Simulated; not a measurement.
# The honeycomb AlP monolayer under a gate

Aim: charge, voltage and capacitance of the honeycomb AlP monolayer in a field-effect set-up.

Program: an electronic-structure code. Level of theory: plane-wave DFT, PBE-D3(BJ), built-in PAW. Results are calculated unless marked as measured.

## 1. Set-up

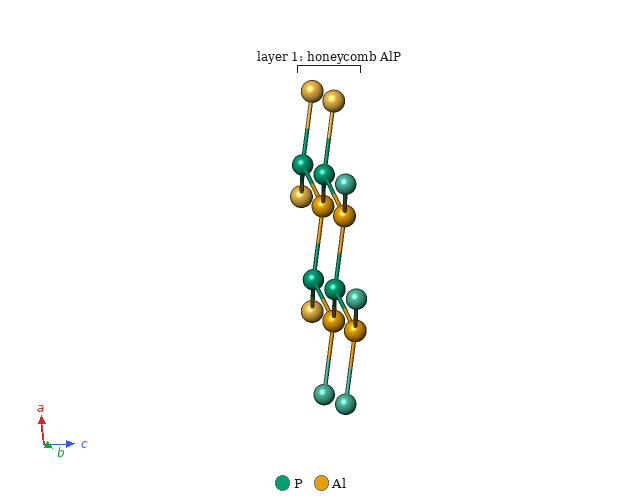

Start, viewed from the side, with the c axis across the page; phosphorus teal, aluminium orange. 2×2×1 cells are drawn. Some periodic images of atoms are drawn too.

The cell holds 2 atoms: 1 P and 1 Al. Cell: a = 3.940 Å, b = 3.940 Å, c = 31.600 Å, α = 90.0°, β = 90.0°, γ = 120.0°. Vacuum lies along c.

## 2. Relaxation

The starting cell is a guess, so the in-plane lattice and the atoms are relaxed first, with the slab cut off from its images along the normal.

The input, input.yaml:

```yaml
crystal:
  lattice:
    - [3.94, 0.0, 0.0]
    - [-1.97, 3.4121400909, 0.0]
    - [0.0, 0.0, 31.5999999996]
  atoms:
    - { symbol: P, position: [0.6666666667, 0.3333333333, 0.4952531646] }
    - { symbol: Al, position: [0.3333333333, 0.6666666667, 0.5047468354] }
  periodic: [true, true, false]
kpoints:
  mp_grid: { grid: [12, 12, 1] }
hamiltonian:
  xc: pbe
  dispersion: d3bj
scf:
  occupations: { method: fermi_dirac, width: 0.05 }
  convergence: { dr2_threshold: 1.0e-09 }
relax:
  f_tol: 0.004
  max_steps: 90
  cell: {}
output:
  write_potential: true
  write_density: true
  volumetric_format: npy
```

Launch:

```
$ dft run input.yaml --threads 4 --pin off --max-ram 8192MiB --backend cpu --events-out ev --progress --plain --runs-dir out
```

Numbers of over 12 decimals in the logs are rounded to 6 here.

Output:

```text
Warning: relax.cell: scf.convergence.dr2_threshold = 1e-9 eV is looser than the 1.88519181925e-10 eV advised for a relaxation that steers and ends on the stress (1e-10 eV for each atom of the cell: 2, times the square of relax.cell.stress_2d_tol = 0.05 N/m over 10.3 Å (the atoms' height at the walk's start and 5 Å past either face), 4.854e-2 GPa, over a crystal's default 0.05). What an SCF threshold leaves in a stress goes as its square root, and in the free energy as the threshold itself, and one threshold admits the most on a small cell: [figures from the program's tests cut] Set scf.convergence.dr2_threshold to 1.88519181925e-10 eV or tighter. [rest of the remark cut]
Engine: dft, x86_64-unknown-linux-gnu
Pseudopotentials: kind: paw
Pseudopotential: P, paw, valence charge 5, recommended cutoff 420 eV (normal), P.paw
Pseudopotential: Al, paw, valence charge 3, recommended cutoff 420 eV (normal), Al.paw
Functional definition: PBE
  parameter kappa = 0.804
  parameter beta = 0.066725
  exchange = pbe_x(kappa = kappa, mu = beta*pi^2/3)
  correlation = pbe_c(beta = beta)
Crystal: 2 atoms, lattice volume = 424.825 Å³
Basis set: ecut = 420 eV, 8385 PW (Γ), exchange–correlation on 54×54×432 points (8 copies of the dense FFT grid, shifted against one another)
Bands: 8, of which v1, the nominal top of the filled ones, is band 4 counted from 1 (3 counted from 0)
Symmetry: 6 space group operations
Space group: P3m1 (ITA 156), of the structure as read, at distance tolerance 7.5e-5 Å
k-points: 19 of 144 (time reversal used)
Non-local potential: P, projectors of the file, l = 0: 2, l = 1: 2, l = 2: 2
Non-local potential: Al, projectors of the file, l = 0: 2, l = 1: 2, l = 2: 1
PAW form: soft (Blöchl's): semilocal exchange-correlation on the pseudo side does not see the compensation charge
PAW one-centre angular grid: P, 110 points (default); XC on 64 Gauss nodes
PAW one-centre angular grid: Al, 110 points (default); XC on 64 Gauss nodes
Initial density: superposition of atomic densities (neutral atoms: chi_scale 0, normalization atom), corrected by the library's trained network
Initial wavefunctions: pseudopotential atomic-orbital guess
Functional: x = pbe(κ = 0.804, μ = 0.219515), c = pbe(β = 0.066725)
SCF iter   1: F=—  HF=-1293.630516 eV  |F-HF|=—  |Δ(HF+E_count)|=         —  Δρ=1.30e-3  dr2=1.49e-2  ethr=1.77e-3  ⟨swp⟩=10.7  Hψ=2020  notcnv=0
preconditioner: auto → none  [insulator: Δε(μ)=2.239 eV  Ē_g=8.689 eV  σ=0.050 eV  W_gap=1.00  n_scr=14 (ndim 8)  ℏωp=5.1 eV  f_vac=0.817  D(μ)=0.00/eV (n_scr^D=0)  ε∞_Penn≈1.3]
SCF iter   2: F=—  HF=-1293.630387 eV  |F-HF|=—  |Δ(HF+E_count)|=   1.29e-4  Δρ=6.03e-4  dr2=5.80e-3  ethr=1.86e-4  ⟨swp⟩=3.5  Hψ=474  notcnv=0
SCF iter   3: F=—  HF=-1293.629889 eV  |F-HF|=—  |Δ(HF+E_count)|=   4.97e-4  Δρ=2.84e-4  dr2=1.48e-3  ethr=7.25e-5  ⟨swp⟩=3.7  Hψ=342  notcnv=0
SCF iter   4: F=—  HF=-1293.629875 eV  |F-HF|=—  |Δ(HF+E_count)|=   1.43e-5  Δρ=1.41e-4  dr2=1.22e-4  ethr=1.85e-5  ⟨swp⟩=2.8  Hψ=268  notcnv=0
SCF iter   5: F=—  HF=-1293.629997 eV  |F-HF|=—  |Δ(HF+E_count)|=   1.22e-4  Δρ=4.41e-5  dr2=1.03e-5  ethr=1.52e-6  ⟨swp⟩=2.9  Hψ=302  notcnv=0
SCF iter   6: F=—  HF=-1293.630041 eV  |F-HF|=—  |Δ(HF+E_count)|=   4.38e-5  Δρ=7.44e-6  dr2=2.54e-7  ethr=1.29e-7  ⟨swp⟩=2.9  Hψ=321  notcnv=0
SCF iter   7: F=—  HF=-1293.630053 eV  |F-HF|=—  |Δ(HF+E_count)|=   1.21e-5  Δρ=1.26e-6  dr2=1.30e-8  ethr=3.18e-9  ⟨swp⟩=3.1  Hψ=294  notcnv=0
SCF iter   8: F=-1293.630053 eV  HF=-1293.630053 eV  |F-HF|=1.23e-10  |Δ(HF+E_count)|=   3.01e-8  Δρ=2.26e-7  dr2=2.84e-10  ethr=1.25e-11  ⟨swp⟩=9.4  Hψ=1096  notcnv=0
SCF 1 converged in 8 iterations: F = -1293.630053 eV  dr2 = 2.84e-10
  greatest PAW one-centre occupation: 0.781 electrons in one spin orbital (limit 2), on the P atom at site 0 (counted from 0), in its partial waves of l = 0
relax step   1: F+E_penalty+E_count = -1293.63005338 eV  Δ(F+E_penalty+E_count) = +0.000e0 eV  max|allowed force component| = 1.421e-1 eV/Å  Δτ_max = 0.0000 Å  P = -0.835 N/m  Ω = 424.825 Å³  fix = [c, alpha, beta]  reactions: c -0.000 N/m  (8 SCF iters, accepted)
Crystal: 2 atoms, lattice volume = 421.810 Å³
Basis set: ecut = 420 eV, 8337 PW (Γ), exchange–correlation on 54×54×432 points (8 copies of the dense FFT grid, shifted against one another)
Initial density: handed on by an earlier stage of this run
Initial wavefunctions: those handed on with the density
iter 1 solved again at ethr=9.02e-6 eV; its pass at ethr=3.10e-3 eV (dr2=7.22e-4 eV) is discarded
SCF iter   1: F=—  HF=-1293.636968 eV  |F-HF|=—  |Δ(HF+E_count)|=         —  Δρ=2.76e-4  dr2=7.47e-4  ethr=9.02e-6  ⟨swp⟩=3.1  Hψ=1713  notcnv=0
preconditioner: auto → none  [insulator: Δε(μ)=2.330 eV  Ē_g=8.783 eV  σ=0.050 eV  W_gap=1.00  n_scr=14 (ndim 8)  ℏωp=5.1 eV  f_vac=0.816  D(μ)=0.00/eV (n_scr^D=0)  ε∞_Penn≈1.3]
SCF iter   2: F=—  HF=-1293.636795 eV  |F-HF|=—  |Δ(HF+E_count)|=   1.74e-4  Δρ=1.19e-4  dr2=2.35e-4  ethr=9.02e-6  ⟨swp⟩=2.4  Hψ=218  notcnv=0
SCF iter   3: F=—  HF=-1293.636764 eV  |F-HF|=—  |Δ(HF+E_count)|=   3.05e-5  Δρ=7.20e-5  dr2=8.73e-5  ethr=2.94e-6  ⟨swp⟩=2.7  Hψ=237  notcnv=0
SCF iter   4: F=—  HF=-1293.636770 eV  |F-HF|=—  |Δ(HF+E_count)|=   5.27e-6  Δρ=3.50e-5  dr2=1.09e-5  ethr=1.09e-6  ⟨swp⟩=2.2  Hψ=206  notcnv=0
SCF iter   5: F=—  HF=-1293.636768 eV  |F-HF|=—  |Δ(HF+E_count)|=   1.59e-6  Δρ=1.03e-5  dr2=6.14e-7  ethr=1.36e-7  ⟨swp⟩=2.5  Hψ=213  notcnv=0
SCF iter   6: F=—  HF=-1293.636781 eV  |F-HF|=—  |Δ(HF+E_count)|=   1.26e-5  Δρ=2.32e-6  dr2=7.54e-8  ethr=7.68e-9  ⟨swp⟩=2.5  Hψ=243  notcnv=0
SCF iter   7: F=—  HF=-1293.636781 eV  |F-HF|=—  |Δ(HF+E_count)|=   4.65e-9  Δρ=5.65e-7  dr2=3.53e-9  ethr=9.43e-10  ⟨swp⟩=2.5  Hψ=229  notcnv=0
SCF iter   8: F=-1293.636781 eV  HF=-1293.636781 eV  |F-HF|=1.47e-10  |Δ(HF+E_count)|=  2.38e-10  Δρ=1.52e-7  dr2=2.04e-10  ethr=1.25e-11  ⟨swp⟩=11.3  Hψ=976  notcnv=0
SCF 2 converged in 8 iterations: F = -1293.636781 eV  dr2 = 2.04e-10
relax step   2: F+E_penalty+E_count = -1293.63678062 eV  Δ(F+E_penalty+E_count) = -6.727e-3 eV  max|allowed force component| = 1.005e-1 eV/Å  Δτ_max = 0.0123 Å  P = -0.402 N/m  Ω = 421.810 Å³  energy of the carried Pulay correction = +5.948e-5 eV  fix = [c, alpha, beta]  reactions: c -0.000 N/m  (8 SCF iters, accepted)
Crystal: 2 atoms, lattice volume = 419.611 Å³
Basis set: ecut = 420 eV, 8277 PW (Γ), exchange–correlation on 54×54×432 points (8 copies of the dense FFT grid, shifted against one another)
iter 1 solved again at ethr=4.57e-5 eV; its pass at ethr=3.10e-3 eV (dr2=3.65e-3 eV) is discarded
SCF iter   1: F=—  HF=-1293.643024 eV  |F-HF|=—  |Δ(HF+E_count)|=         —  Δρ=4.59e-4  dr2=3.77e-3  ethr=4.57e-5  ⟨swp⟩=2.4  Hψ=1756  notcnv=0
preconditioner: auto → none  [insulator: Δε(μ)=2.369 eV  Ē_g=8.846 eV  σ=0.050 eV  W_gap=1.00  n_scr=14 (ndim 8)  ℏωp=5.1 eV  f_vac=0.817  D(μ)=0.00/eV (n_scr^D=0)  ε∞_Penn≈1.3]
SCF iter   2: F=—  HF=-1293.642955 eV  |F-HF|=—  |Δ(HF+E_count)|=   6.85e-5  Δρ=3.39e-4  dr2=3.16e-3  ethr=4.57e-5  ⟨swp⟩=2.9  Hψ=315  notcnv=0
SCF iter   3: F=—  HF=-1293.642323 eV  |F-HF|=—  |Δ(HF+E_count)|=   6.32e-4  Δρ=1.56e-4  dr2=1.39e-4  ethr=3.95e-5  ⟨swp⟩=2.3  Hψ=209  notcnv=0
SCF iter   4: F=—  HF=-1293.642337 eV  |F-HF|=—  |Δ(HF+E_count)|=   1.36e-5  Δρ=5.95e-5  dr2=1.19e-5  ethr=1.74e-6  ⟨swp⟩=2.8  Hψ=259  notcnv=0
SCF iter   5: F=—  HF=-1293.642358 eV  |F-HF|=—  |Δ(HF+E_count)|=   2.07e-5  Δρ=1.03e-5  dr2=3.65e-7  ethr=1.49e-7  ⟨swp⟩=2.8  Hψ=252  notcnv=0
SCF iter   6: F=—  HF=-1293.642370 eV  |F-HF|=—  |Δ(HF+E_count)|=   1.21e-5  Δρ=9.01e-7  dr2=5.52e-9  ethr=4.56e-9  ⟨swp⟩=2.7  Hψ=273  notcnv=0
SCF iter   7: F=-1293.642370 eV  HF=-1293.642370 eV  |F-HF|=1.35e-10  |Δ(HF+E_count)|=   1.38e-9  Δρ=2.32e-7  dr2=1.94e-10  ethr=1.25e-11  ⟨swp⟩=12.6  Hψ=1085  notcnv=0
SCF 3 converged in 7 iterations: F = -1293.642370 eV  dr2 = 1.94e-10
  greatest PAW one-centre occupation: 0.779 electrons in one spin orbital (limit 2), on the P atom at site 0 (counted from 0), in its partial waves of l = 0
relax step   3: F+E_penalty+E_count = -1293.64236966 eV  Δ(F+E_penalty+E_count) = -5.589e-3 eV  max|allowed force component| = 4.004e-2 eV/Å  Δτ_max = 0.0357 Å  P = +0.071 N/m  Ω = 419.611 Å³  energy of the carried Pulay correction = +1.031e-4 eV  fix = [c, alpha, beta]  reactions: c +0.000 N/m  (7 SCF iters, accepted)
[...]
relax step   4: F+E_penalty+E_count = -1293.64543811 eV  Δ(F+E_penalty+E_count) = -3.068e-3 eV  max|allowed force component| = 6.479e-3 eV/Å  Δτ_max = 0.0755 Å  P = -0.059 N/m  Ω = 422.360 Å³  energy of the carried Pulay correction = +4.860e-5 eV  fix = [c, alpha, beta]  reactions: c -0.000 N/m  (8 SCF iters, accepted)
[...]
relax step   5: F+E_penalty+E_count = -1293.64560157 eV  Δ(F+E_penalty+E_count) = -1.635e-4 eV  max|allowed force component| = 2.136e-3 eV/Å  Δτ_max = 0.0165 Å  P = -0.004 N/m  Ω = 422.050 Å³  energy of the carried Pulay correction = +5.473e-5 eV  fix = [c, alpha, beta]  reactions: c -0.000 N/m  (7 SCF iters, accepted)
[...]
relax step   6: F+E_penalty+E_count = -1293.64562137 eV  Δ(F+E_penalty+E_count) = -1.980e-5 eV  max|allowed force component| = 2.278e-4 eV/Å  Δτ_max = 0.0090 Å  P = -0.008 N/m  Ω = 422.097 Å³  energy of the carried Pulay correction = +5.380e-5 eV  fix = [c, alpha, beta]  reactions: c -0.000 N/m  (6 SCF iters, accepted)
Initial wavefunctions: pseudopotential atomic-orbital guess (no wavefunctions were taken with the density)
iter 1 solved again at ethr=8.27e-7 eV; its pass at ethr=3.10e-3 eV (dr2=6.62e-5 eV) is discarded
SCF iter   1: F=—  HF=-1293.645518 eV  |F-HF|=—  |Δ(HF+E_count)|=         —  Δρ=2.06e-6  dr2=6.96e-9  ethr=8.27e-7  ⟨swp⟩=4.7  Hψ=2650  notcnv=0
eigensolver tolerance schedule: the retry pair's looser diagonalisation over-reported the residual by 9502.52 of it (diagonalisation noise at an unbounded share of the residual, at the tolerance the schedule requests for it); recorded, not acted on — ethr = c·dr2/N_el stays at c = 1.0e-1
SCF iter   2: F=—  HF=-1293.645569 eV  |F-HF|=—  |Δ(HF+E_count)|=   5.14e-5  Δρ=1.17e-6  dr2=2.46e-9  ethr=8.70e-11  ⟨swp⟩=5.2  Hψ=436  notcnv=0
SCF iter   3: F=-1293.645569 eV  HF=-1293.645569 eV  |F-HF|=2.86e-9  |Δ(HF+E_count)|=   2.02e-9  Δρ=8.12e-7  dr2=8.90e-10  ethr=1.25e-11  ⟨swp⟩=15.1  Hψ=1349  notcnv=0
SCF 7 converged in 3 iterations: F = -1293.645569 eV  dr2 = 8.90e-10
relax step   7: F+E_penalty+E_count = -1293.64556904 eV  Δ(F+E_penalty+E_count) = +5.233e-5 eV  max|allowed force component| = 2.296e-4 eV/Å  Δτ_max = 0.0000 Å  P = -0.009 N/m  Ω = 422.097 Å³  fix = [c, alpha, beta]  reactions: c -0.000 N/m  stress off target by 8.66e-3 N/m on what of the cell is left free  SCF on the basis re-selected at this cell (its energy is not comparable with the rows above)  (3 SCF iters)
basis re-selected at this cell: Δ(F+E_penalty+E_count) = +5.233e-5 eV, ΔP = -0.001 N/m vs the last step (what re-selecting the basis moved, of the pressure what is left beyond the Pulay correction that the steps carried, after the strain that the cell walked since its last selection, with what the two solves' SCF thresholds leave and, on support functions, any second-order correction that the steps lacked; it is no m [...]
WARN: The output density's exchange-correlation potential varies sharply where the density is thin. Do not read a vacuum level from v_tot or v_xc, or from such a field of the output density. On a cell that repeats whose density bears no net charge and no dipole along the vacuum's axis use v_es (v_loc + v_h of the components); under efield.dipole_correction with no amplitude use v_es + v_field, which holds any externa [...]
SCF converged after 3 iterations
Free energy (F): -1293.645569 eV
Harris-Foulkes:  -1293.645569 eV  (|F-HF|=2.86e-9)
Internal energy: -1293.645569 eV  (E = F + TS)
E sigma→0 (E₀):  -1293.645569 eV
Fermi energy:    -4.184955 eV
--- Per-component energies (eV) ---
  E_band       = -76.350380
  E_kinetic    = 91.708263
  E_local      = -3202.086187  (includes V_loc(G=0)·N_el)
  E_nonlocal   = 44.835233
  E_hartree    = 1544.315244
  E_xc         = -100.116693
  E_vxc        = -88.056763  (∫ρ·V_xc dr)
  E_paw        = -1036.918849  (= ΣΔE_a)
  E_vpaw       = -11.381137  (= ΣTr[D̂ρ^β])
  E_aug_tail   = 0.000001  (compensation charges beyond the density's cutoff)
  E_ewald      = 1364.868374
  E_disp       = -0.250955  (pairwise vdW)
  E_smearing   = -0.000000  (= −TS)
  E_closure    = -0.000000  (closes the sum)
  Σ components = -1293.645569   (vs F -1293.645569, Δ=0.00e0)
--- Forces (eV/Å), atoms counted from 1 ---
  atom   1  P      0.00000000     0.00000000     0.00023118
  atom   2  Al     0.00000000    -0.00000000    -0.00022812
  max |Σ_I F_I| component: 3.06e-6 eV/Å
--- 2D stress c σ (N/m, compression-positive) ---
       -0.008664       0.000000      -0.000000
        0.000000      -0.008664      -0.000000
       -0.000000      -0.000000      -0.000000
  P = ½ c Tr σ = -0.0087 N/m
--- Band table (eV; the first three rows and the last of 19) ---
  k-point 0: bands = ["-15.9630", "-7.2551", "-6.2971", "-6.2971", "-2.9667", "-0.9267", "-0.7851", "-0.7851"]
  k-point 1: bands = ["-15.9005", "-7.1863", "-6.7651", "-6.3875", "-2.6051", "-0.9389 (-0.9389°)", "-0.7174", "-0.5413"]
  k-point 2: bands = ["-15.7184", "-7.7339", "-6.9838", "-6.6102", "-2.2179", "-0.9841 (-0.9841°)", "-0.2036", "-0.1071"]
  k-point 18: bands = ["-14.4335", "-10.4152", "-8.8545", "-5.3533", "-2.6876", "0.0493", "0.5619", "0.9798"]
  ° read free of the cell's end (the report's vacuum.weakly_bound_levels)
--- Relaxed structure (6 steps of the walk, 6 accepted, 1 SCFs on fresh bases) ---
  F+E_penalty+E_count = -1293.64556904 eV   max|allowed force component| = 2.296e-4 eV/Å   (the final SCF, on the basis selected at the relaxed cell)
  cell:  # Å, volume = 422.0972 Å³
    - [3.927330, 0, 0]
    - [-1.963665, 3.401167, 0]
    - [0, 0, 31.5999999996]
  atoms:
    - { symbol: P, position: [0.666667, 0.333333, 0.499965] }
    - { symbol: Al, position: [0.333333, 0.666667, 0.500035] }
```

It took 38 s on 4 threads of Intel Xeon at 2.50GHz (Skylake/Cascade Lake), shared host; peak memory 0.63 GiB; 2 min of CPU time.

The steps of the relaxation:

| step | energy less that of the first step (eV) | largest force component (eV/Å) | volume (Å³) |
| --- | --- | --- | --- |
| 1 | 0.0000 | 0.1421 | 424.83 |
| 2 | -0.0067 | 0.1005 | 421.81 |
| 3 | -0.0123 | 0.0400 | 419.61 |
| 4 | -0.0154 | 0.0065 | 422.36 |
| 5 | -0.0155 | 0.0021 | 422.05 |
| 6 | -0.0156 | 0.0002 | 422.10 |
| 7* | -0.0155 | 0.0002 | 422.10 |

Relaxation steps marked * repeat the geometry before them on a plane-wave basis chosen anew for their cell, so energy and pressure can jump there.

Forces are held to the 6 operations that the run works with; a distortion that breaks them can't arise in this run.

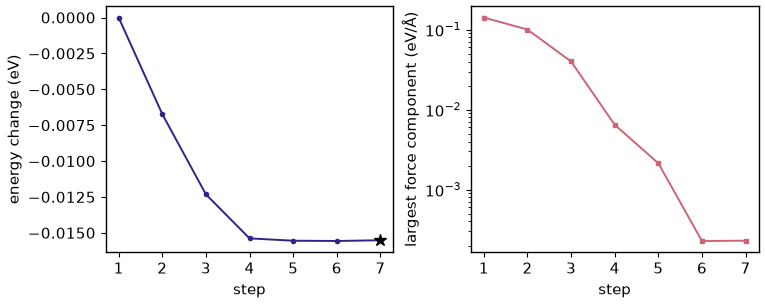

Energy and largest force along the relaxation. Stars mark steps on a basis chosen anew.

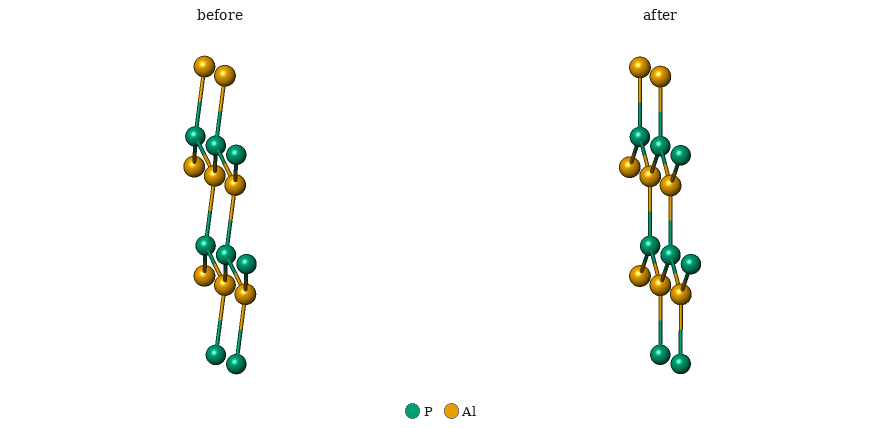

Before and after, at one scale.

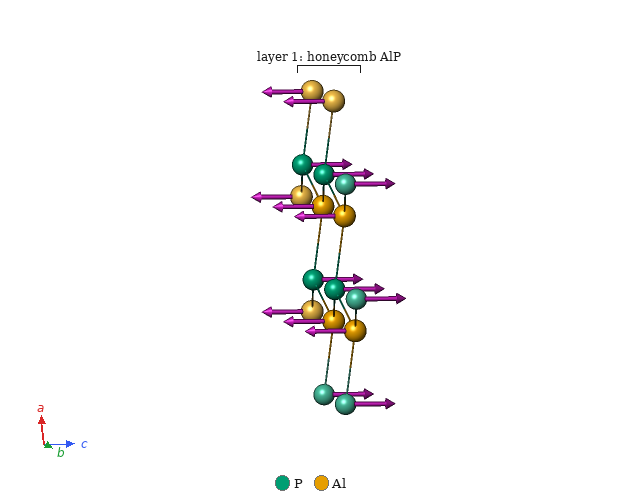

Displacements in the relaxation, exaggerated, measured against the changing cell; the longest in the cell stands for 0.15 Å. 2×2×1 cells are drawn. Some periodic images of atoms are drawn too.

| cell as run | before | after | change |
| --- | --- | --- | --- |
| a (Å) | 3.940 | 3.927 | -0.3 % |
| b (Å) | 3.940 | 3.927 | -0.3 % |

The atoms that moved most (Å, along periodic axes as changes of fractional coordinates times the final cell, across vacuum about the mean position):

| atom | dx | dy | dz | length |
| --- | --- | --- | --- | --- |
| P1 | 0.000 | 0.000 | 0.149 | 0.149 |
| Al2 | 0.000 | 0.000 | -0.149 | 0.149 |

The relaxed structure:

```cif
data_structure
_symmetry_space_group_name_H-M 'P 1'
_symmetry_Int_Tables_number 1
_cell_length_a 3.9273
_cell_length_b 3.9273
_cell_length_c 31.6000
_cell_angle_alpha 90.000
_cell_angle_beta 90.000
_cell_angle_gamma 120.000
_cell_volume 422.10
loop_
_atom_site_label
_atom_site_type_symbol
_atom_site_fract_x
_atom_site_fract_y
_atom_site_fract_z
_atom_site_occupancy
P1 P 0.66667 0.33333 0.49997 1
Al2 Al 0.33333 0.66667 0.50003 1
```

Numbers from this step:

| Property | Result |
| --- | --- |
| gap on the k-mesh | 2.349 eV |

The lattice constant a goes from 3.940 to 3.927 Å.

(Continued in part 2 of 4.)

[Logs are printed without paths, hosts, clocks, repeated set-up lines and the standing remarks that a program may print on its own settings, such as how far it seeks lower states.]

[Hosts, paths, dates, database ids (printed as entryN), source tags and the programs' standing remarks are cut or masked in the printed files.]

[Maps of the electrostatic potential energy from the program leave out the sawtooth potential of an applied field or a dipole correction, so their vacuum need not be flat; planar profiles and work functions include it.]
